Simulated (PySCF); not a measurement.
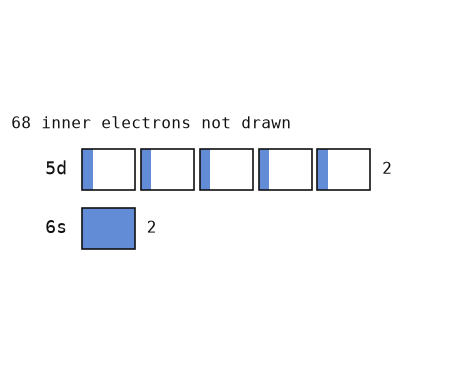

Figure 1. The outer shells of the nominal configuration: a box for each of the 2l + 1 orbitals, shaded by the share of the shell that is filled, with the electron count at the right.

**Ta⁺: atomic calculation**

- system: Ta⁺, configuration 1s2 2s2 2p6 3s2 3p6 3d10 4s2 4p6 4d10 4f14 5s2 5p6 5d2 6s2, multiplicity 3.
- method: unrestricted BLYP, aug-cc-pVDZ-PP with ECP60, scalar-relativistic core potential (PySCF)

The input:
```python
from pyscf import gto, scf, dft, mp, cc
mol = gto.M(atom="Ta 0 0 0", charge=1, spin=2, symmetry="D2h",
            basis="aug-cc-pVDZ-PP",
            ecp="aug-cc-pVDZ-PP")
mf = dft.UKS(mol, xc="BLYP")
mf.irrep_nelec = {'Ag': (3, 2), 'B1g': (1, 0), 'B1u': (1, 1), 'B2u': (1, 1), 'B3u': (1, 1)}
mf.kernel()
```

The script is an equivalent of what the driver set up; the driver started from orbitals of its own, so the log can be shorter than this script's would be, and it computed the properties (radii, ⟨L²⟩, response) afterwards. It held the occupations shell by shell, which the script's counts by irreducible representation don't always enforce.

Hardware: 1 CPU thread, shared host.

Log (extracts):
```
damping factor = 0
level_shift factor = 0
DIIS = <class 'pyscf.scf.diis.CDIIS'>
diis_start_cycle = 1
diis_space = 10
diis_damp = 0
SCF conv_tol = 1e-09
SCF conv_tol_grad = None
number electrons alpha = 7  beta = 5
XC functionals = BLYP
    A. D. Becke.,  Phys. Rev. A 38, 3098 (1988)
    C. Lee, W. Yang, and R. G. Parr.,  Phys. Rev. B 37, 785 (1988)
    B. Miehlich, A. Savin, H. Stoll, and H. Preuss.,  Chem. Phys. Lett. 157, 200 (1989)
cycle= 1 E= -56.9818840938877  delta_E= -0.00541  |g|= 0.0208  |ddm|= 0.905
cycle= 2 E= -56.982057120371  delta_E= -0.000173  |g|= 0.0121  |ddm|= 0.21
cycle= 3 E= -56.982133920658  delta_E= -7.68e-05  |g|= 0.000142  |ddm|= 0.0808
cycle= 4 E= -56.9821339325745  delta_E= -1.19e-08  |g|= 8.03e-06  |ddm|= 0.00108
cycle= 5 E= -56.9821339326232  delta_E= -4.87e-11  |g|= 1.64e-07  |ddm|= 3.81e-05
converged SCF energy = -56.9821339326232  <S^2> = 2.0011481  2S+1 = 3.0007653
```

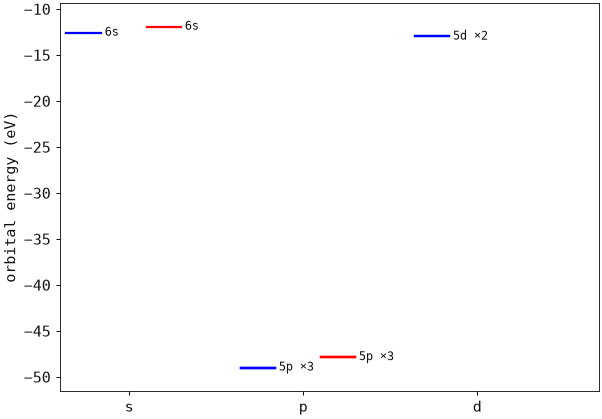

Figure 2. Orbital energies of the mean field, from the top down to −49.0 eV, by angular momentum, α spin at the left of each column and β at the right; ×n counts the orbitals under one label. Empty levels that the record names by l alone aren't drawn. The highest filled orbital is 6s β at −11.9 eV, the lowest empty one d α at −12.2 eV.

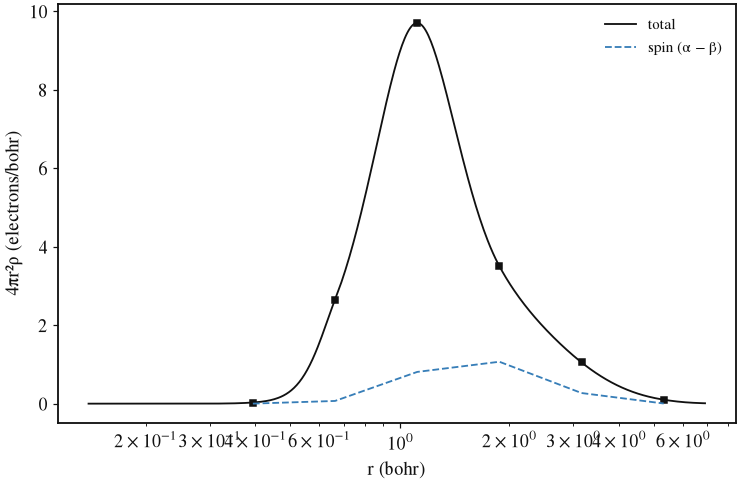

Figure 3. Spherically averaged radial density 4πr²ρ of the mean field (valence electrons alone, under a core potential) and its spin part; markers are the stored points, which are sparse, and the line is a monotone interpolation between them. The largest stored value is 9.70 electrons/bohr at r = 1.1 bohr. Root-mean-square radii of the shells: 5s 1.18, 5p 1.38, 5d 2.18, 6s 3.25 bohr.

Key numbers:

```tsv
quantity	value
outcome	converged
total energy (valence electrons, under a core potential)	−56.982134 hartree
⟨S²⟩	2.001
⟨L²⟩	12.00
SCF iterations	5
CPU time	0.69 s (integrals apart)
```

Remarks:

This is not the ground configuration of the species.
